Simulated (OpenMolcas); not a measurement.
# BF₃ (charge +1): single-point calculation

BF₃, charge +1, multiplicity 2, computed with HF/STO-3G, UHF (OpenMolcas 26.06).

The geometry is that of the parent species in another charge or spin state. The geometry comes from this level: PBE0-D4/def2-TZVP.

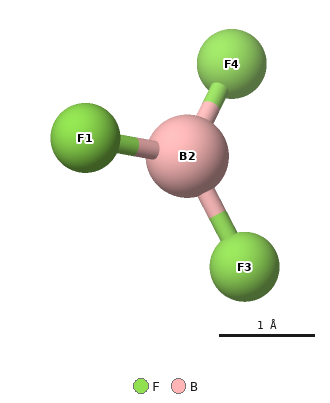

**Figure 1.** The structure (ball-and-stick view, seen at a tilt; atoms are numbered from 1 in the order of the input).

Input file
```
* BF3 Hartree-Fock

&gateway
  baslib = $CurrDir
  coord
  4
  bohr
  F      1.02776535     0.39824088     2.21906759
  B      0.00003779     0.00000000     0.00001890
  F     -0.50109868    -2.31209881    -0.73627509
  F     -0.52672336     1.91385793    -1.48279250
  basis = STO-3G
  group = NoSym

&seward

&scf
  uhf
  charge = 1
  spin = 2
  thresholds = 1e-10 1e-07 1e-07 1e-05
  prorbitals = 1 1
```

Hardware: 1 thread of Arm Neoverse V1, 24 GiB of memory available, shared host.

Launched with:
```bash
export MOLCAS_MEM=1860
pymolcas calc.input > calc.log
```

Output
```
--- Start Module: gateway ---

                                              &GATEWAY

                       available to each process: 1.9 GB of memory, 1 thread

 Basis Set     1 Label: F.STO-3G
 Basis set is read from library:.
 basistype.tbl is not found

 Basis Set     2 Label: B.STO-3G
 Basis set is read from library:.
 basistype.tbl is not found

 Basis Set     3 Label: F.STO-3G
 Basis set is read from library:.
 basistype.tbl is not found

++    Symmetry information:
      ---------------------

                    Character Table for C1

                             E
                    a        1  x, y, xy, Rz, z, xz, Ry, yz, Rx, I
--

++    Basis set information:
      ----------------------

      Basis set label: F.STO-3G.........

      Electronic valence basis set:
      ------------------
      Associated Effective Charge   9.000000 au
      Associated Actual Charge      9.000000 au
      Nuclear Model: Point charge

      Shell  nPrim  nBasis  Cartesian Spherical Contaminant
         s       6       2        X
         p       3       1        X

      Basis set label: B.STO-3G.........

      Electronic valence basis set:
      ------------------
      Associated Effective Charge   5.000000 au
      Associated Actual Charge      5.000000 au
      Nuclear Model: Point charge

      Shell  nPrim  nBasis  Cartesian Spherical Contaminant
         s       6       2        X
         p       3       1        X

      Basis set label: F.STO-3G.........

      Electronic valence basis set:
      ------------------
      Associated Effective Charge   9.000000 au
      Associated Actual Charge      9.000000 au
      Nuclear Model: Point charge

      Shell  nPrim  nBasis  Cartesian Spherical Contaminant
         s       6       2        X
         p       3       1        X
--

++    Molecular structure info:
      -------------------------

                    ************************************************
                    **** Cartesian Coordinates / bohr, angstrom ****
                    ************************************************

     Center  Label                x              y              z                     x              y              z
        1      F1               1.027765       0.398241       2.219068              0.543870       0.210740       1.174280
        2      B2               0.000038       0.000000       0.000019              0.000020       0.000000       0.000010
        3      F3              -0.501099      -2.312099      -0.736275             -0.265170      -1.223510      -0.389620
        4      F4              -0.526723       1.913858      -1.482792             -0.278730       1.012770      -0.784660

                    ***************************************
                    *    InterNuclear Distances / bohr    *
                    ***************************************

               1 F1            2 B2            3 F3            4 F4
    1 F1       0.000000
    2 B2       2.477700        0.000000
    3 F3       4.291552        2.477714        0.000000
    4 F4       4.291538        2.477712        4.291463        0.000000

                    *******************************************
                    *    InterNuclear Distances / angstrom    *
                    *******************************************

               1 F1            2 B2            3 F3            4 F4
    1 F1       0.000000
    2 B2       1.311142        0.000000
    3 F3       2.270991        1.311150        0.000000
    4 F4       2.270984        1.311149        2.270944        0.000000

                    **************************************
                    *    Valence Bond Angles / degree    *
                    **************************************
                          Atom centers                 Phi
                      1 F1       2 B2       3 F3       120.00
                      1 F1       2 B2       4 F4       120.00
                      3 F3       2 B2       4 F4       120.00
--

            Nuclear Potential Energy            111.10914636 au

--- Stop Module: gateway /rc=_RC_ALL_IS_WELL_ ---

--- Start Module: seward ---

                                              &SEWARD

                       available to each process: 1.9 GB of memory, 1 thread

               SEWARD will generate:
                  Multipole Moment integrals up to order  2
                  Kinetic Energy integrals
                  Nuclear Attraction integrals (point charge)
                  One-Electron Hamiltonian integrals
                  Velocity integrals
                  Orbital angular momentum around ( -0.0000   0.0000   0.0000 )
                  Velocity quadrupole around ( -0.0000   0.0000   0.0000 )
                  Two-Electron Repulsion integrals

                   Integrals are discarded if absolute value <: 1.00E-14
                   Integral cutoff threshold is set to       <: 1.00E-16

            Nuclear Potential Energy            111.10914636 au

      Basis set specifications :
      Symmetry species         a
      Basis functions           20

--- Stop Module: seward /rc=_RC_ALL_IS_WELL_ ---

--- Start Module: scf ---

                                                &SCF

                       available to each process: 1.9 GB of memory, 1 thread

++    Input section:
      --------------

      Header of the integral files:

      Cartesian coordinates in angstrom:
      -----------------------------------------------------
      No.  Label        X            Y            Z
      -----------------------------------------------------
       1   F1         0.54387000   0.21074000   1.17428000
       2   B2         0.00002000   0.00000000   0.00001000
       3   F3        -0.26517000  -1.22351000  -0.38962000
       4   F4        -0.27873000   1.01277000  -0.78466000
      -----------------------------------------------------
      Nuclear repulsion energy =  111.10914636
--

++    Orbital specifications:
      -----------------------

      Symmetry species               1
                                     a
      Frozen orbitals                0
      Start temperature = 0.500
      End temperature   = 0.010
      Temperature Factor= 0.460
      Deleted orbitals               0
      Total number of orbitals      20
      Number of basis functions     20
--

      Molecular charge                           1.000

++    Optimization specifications:
      ----------------------------

      SCF Algorithm: Conventional USCF
      D(i)-D(i-1) density differences are used
      Number of density matrices in core                 5
      Maximum number of NDDO SCF iterations            400
      Maximum number of HF SCF iterations              400
      Threshold for SCF energy change             1.00E-10
      Threshold for density matrix                1.00E-07
      Threshold for Fock matrix                   1.00E-07
      Threshold for linear dependence             1.00E-09
      Threshold at which DIIS is turned on        1.50E-01
      Maximum depth in the DIIS procedure                5
      Maximum depth in the BFGS Hessian update          30
      Threshold at which QNR/C2DIIS is turned on  7.50E-02
      Threshold for Norm(delta) (QNR/C2DIIS)      1.00E-05
      All orbitals punched on: UHFORB
--

      Input vectors read from INPORB
      Orbital file label: *Guess orbitals

++ Convergence information
                               UHF SCF        iterations: Energy and convergence statistics

Iter     Tot. SCF        One-elec.       Two-elec.     Energy      Max Dij or  Max Fij      DNorm      TNorm      AccCon     Time
         Energy          Energy          Energy        Change      Delta Norm                                                in Sec.
   1  -313.091081313  -651.992953133   227.792725463   0.00E+00    8.73E-02*   2.00E-01*    9.13E+00   6.72E+01   None         0.
   2  -317.038467377  -656.645024277   228.497410542  -3.95E+00*   3.37E-01*   1.98E-01*    5.01E+00   6.71E+01   EDIIS        0.
   3  -317.890781955  -655.611200395   226.611272083  -8.52E-01*   4.12E-02*   3.69E-02*    1.99E+00   6.69E+01   EDIIS        0.
   4  -318.037638029  -655.723422151   226.576637765  -1.47E-01*   4.08E-02*   1.88E-02*    3.44E-01   6.69E+01   EDIIS        0.
   5  -318.062712508  -655.644897607   226.473038742  -2.51E-02*   2.12E-02*   1.28E-02*    5.13E-01   6.69E+01   EDIIS        0.
   6  -318.191743551  -655.660526924   226.359637015  -1.29E-01*   6.30E-02*   3.02E-02*    1.12E+00   6.69E+01   EDIIS        0.
   7  -318.196291334  -655.702741453   226.397303762  -4.55E-03*   2.57E-02*   1.23E-02*    1.64E-01   6.69E+01   EDIIS        0.

       Fermi aufbau procedure completed!
      nOcc(alpha)=   16
      nOcc(beta) =   15

   8  -318.196809124  -655.703790839   226.397835358  -5.18E-04*   2.56E-03*   1.07E-02*    6.80E-02   6.69E+01   c2DIIS       0.
   9  -318.196944463  -655.709214764   226.403123944  -1.35E-04*   2.81E-03*   8.00E-04*    1.02E-02   6.69E+01   QNRc2DIIS    0.
  10  -318.196948236  -655.708438226   226.402343633  -3.77E-06*   4.00E-03*   3.80E-04*    4.65E-03   6.69E+01   QNRc2DIIS    0.
  11  -318.196950214  -655.708552358   226.402455787  -1.98E-06*   1.19E-03*   1.53E-04*    6.48E-03   6.69E+01   QNRc2DIIS    0.
  12  -318.196950509  -655.708462559   226.402365693  -2.94E-07*   2.63E-03*   2.35E-04*    1.72E-03   6.69E+01   QNRc2DIIS    0.
  13  -318.196949646  -655.707933904   226.401837900   8.63E-07*   2.55E-03*   2.64E-04*    3.51E-03   6.69E+01   QNRc2DIIS    0.
  14  -318.196949916  -655.708382382   226.402286108  -2.70E-07*   2.62E-04*   3.17E-05*    4.04E-03   6.69E+01   QNRc2DIIS    0.
  15  -318.196949917  -655.708534384   226.402438110  -7.19E-10*   4.11E-05*   4.71E-06*    3.74E-04   6.69E+01   QNRc2DIIS    0.
  16  -318.196949917  -655.708514750   226.402418476  -9.73E-11    1.97E-05*   1.62E-06*    5.55E-05   6.69E+01   QNRc2DIIS    0.
  17  -318.196949917  -655.708507779   226.402411505   2.27E-13*   2.61E-06    4.32E-07*    2.74E-05   6.69E+01   QNRc2DIIS    0.
  18  -318.196949917  -655.708507073   226.402410799   1.14E-13*   5.17E-06    4.78E-07*    4.49E-06   6.69E+01   QNRc2DIIS    0.
  19  -318.196949917  -655.708507269   226.402410995  -2.61E-12    5.06E-06    4.61E-07*    7.64E-06   6.69E+01   QNRc2DIIS    0.
  20  -318.196949917  -655.708505471   226.402409197  -2.61E-12    1.29E-05*   6.21E-07*    7.18E-06   6.69E+01   QNRc2DIIS    0.
  21  -318.196949917  -655.708507475   226.402411201   5.23E-12*   1.15E-06    1.34E-07*    1.79E-05   6.69E+01   QNRc2DIIS    0.
  22  -318.196949917  -655.708507517   226.402411243  -5.68E-13    3.72E-07    1.37E-07*    1.65E-06   6.69E+01   QNRc2DIIS    0.
  23  -318.196949917  -655.708507558   226.402411284   1.14E-13*   1.22E-07    1.19E-07*    5.38E-07   6.69E+01   QNRc2DIIS    0.
  24  -318.196949917  -655.708507568   226.402411294   0.00E+00    3.59E-07    1.13E-07*    1.78E-07   6.69E+01   QNRc2DIIS    0.
  25  -318.196949917  -655.708507574   226.402411300   2.27E-13*   8.05E-08    1.07E-07*    5.00E-07   6.69E+01   QNRc2DIIS    0.
  26  -318.196949917  -655.708507577   226.402411303  -3.41E-13    1.93E-06    1.04E-07*    1.12E-07   6.69E+01   QNRc2DIIS    0.
  27  -318.196949917  -655.708507626   226.402411352   0.00E+00    7.83E-08    8.93E-09     2.66E-06   6.69E+01   QNRc2DIIS    0.

       Convergence after  27 Iterations
--

 *****************************************************************************************************************************
 *                                             SCF/KS-DFT Program, Final results                                             *
 *                                                       Final Results                                                       *
 *****************************************************************************************************************************

::    Total SCF energy                               -318.1969499168
      One-electron energy                            -655.7085076256
      Two-electron energy                             226.4024113515
      Nuclear repulsion energy                        111.1091463573
      Kinetic energy (interpolated)                   312.6061115221
      Virial theorem                                    1.0178846100
      Total spin, S(S+1)                                0.7629986640
      Total spin, S                                     0.5064783475
      Max non-diagonal density matrix element           0.0000000505
      Max non-diagonal Fock matrix element              0.0000000155

      All orbitals with orbital energies smaller than  E(LUMO)+0.5 are printed

++    Molecular orbitals:
      -------------------

      Title: UHF orbitals (alpha)

      Molecular orbitals for symmetry species 1: a

          Orbital            1         2         3         4         5         6         7         8         9        10
          Energy          -26.4928  -26.4927  -26.4927   -7.9936   -2.0058   -1.9608   -1.9608   -1.0988   -1.0755   -1.0755
          Occ. No.          1.0000    1.0000    1.0000    1.0000    1.0000    1.0000    1.0000    1.0000    1.0000    1.0000

          Orbital           11        12        13        14        15        16        17        18        19        20
          Energy           -1.0269   -0.9591   -0.9419   -0.9419   -0.9213   -0.9213   -0.0455    0.1935    0.3972    0.3972
          Occ. No.          1.0000    1.0000    1.0000    1.0000    1.0000    1.0000    0.0000    0.0000    0.0000    0.0000

--

      All orbitals with orbital energies smaller than  E(LUMO)+0.5 are printed

++    Molecular orbitals:
      -------------------

      Title: UHF orbitals (beta)

      Molecular orbitals for symmetry species 1: a

          Orbital            1         2         3         4         5         6         7         8         9        10
          Energy          -26.4814  -26.4813  -26.4812   -7.9964   -1.9466   -1.8921   -1.8921   -1.0811   -1.0114   -1.0114
          Occ. No.          1.0000    1.0000    1.0000    1.0000    1.0000    1.0000    1.0000    1.0000    1.0000    1.0000

          Orbital           11        12        13        14        15        16        17
          Energy           -1.0114   -0.8967   -0.8967   -0.7314   -0.7314   -0.4475   -0.0458
          Occ. No.          1.0000    1.0000    1.0000    1.0000    1.0000    0.0000    0.0000

--

++    Molecular charges:
      ------------------

      Mulliken charges per centre and basis function type
      ---------------------------------------------------

                            F1                      B2                      F3                      F4
                     alpha        beta       alpha        beta       alpha        beta       alpha        beta
      1s           1.9758      1.9698      1.3015      1.3195      1.9758      1.9698      1.9758      1.9698
      2px          0.9077      0.9026      0.2108      0.2333      0.9313      0.8788      0.9305      0.8796
      2pz          0.8182      0.8061      0.2412      0.2801      0.9470      0.6768      0.8983      0.7256
      2py          0.9643      0.6134      0.2487      0.2917      0.8118      0.7665      0.8613      0.7168
      Total        4.6659      4.2918      2.0022      2.1245      4.6659      4.2918      4.6659      4.2918
      Total              8.9577                  4.1267                  8.9578                  8.9578

      Charge            0.0423                  0.8733                  0.0422                  0.0422

      Total electronic charge=   31.000000

      Total            charge=    1.000000
--

++    Molecular orbitals:
      -------------------

      Title: Natural orbitals

      Molecular orbitals for symmetry species 1: a

          Orbital            1         2         3         4         5         6         7         8         9        10
          Energy          -26.4829  -26.4868  -26.4868   -7.9933   -1.9076   -1.2509   -1.9074   -0.9974   -0.9972   -0.9090
          Occ. No.          2.0000    2.0000    2.0000    2.0000    2.0000    2.0000    2.0000    2.0000    2.0000    2.0000

          Orbital           11        12        13        14        15        16        17        18        19        20
          Energy           -0.9090   -1.8209   -1.0190   -0.8998   -0.8998   -0.7033    0.4059    0.4060   -0.0458    0.1961
          Occ. No.          2.0000    1.9999    1.9998    1.9969    1.9969    1.0000    0.0031    0.0031    0.0002    0.0001

--

++    Molecular properties:
      ---------------------

      Charge (e):
                      =    1.0000
      Dipole Moment (debye):
      Origin of the operator (angstrom)=   -0.0000    0.0000    0.0000
                   X=  1.9652E-04               Y=  1.0986E-05               Z=  1.5424E-04           Total=  2.5006E-04
      Center of Charge (angstrom)
                     X=    0.00003577               Y=    0.00000229               Z=    0.00003373
      Quadrupole Moment (debye*angstrom):
      Origin of the operator (angstrom)=   -0.0000    0.0000    0.0000
                  XX= -1.4587E+01              XY= -1.0642E-02              XZ= -6.5237E-02              YY= -1.4731E+01
                  YZ=  4.8248E-03              ZZ= -1.4703E+01
      In traceless form (debye*angstrom)
                  XX=  1.3000E-01              XY= -1.5963E-02              XZ= -9.7856E-02              YY= -8.6550E-02
                  YZ=  7.2372E-03              ZZ= -4.3446E-02
--

--- Stop Module: scf /rc=_RC_ALL_IS_WELL_ ---

.##################.
.# Happy landing! #.
.##################.

    Timing: Wall=1.84 User=1.38 System=0.45
```

Summary

- outcome: converged
- total energy: −318.196950 hartree
- basis functions: 20
- ⟨S²⟩: 0.763
- wall time: 2.1 s
- peak memory: 0.37 GiB

Remarks

Further notes kept with the run: the Hartree-Fock reference is not the lowest state of its kind.
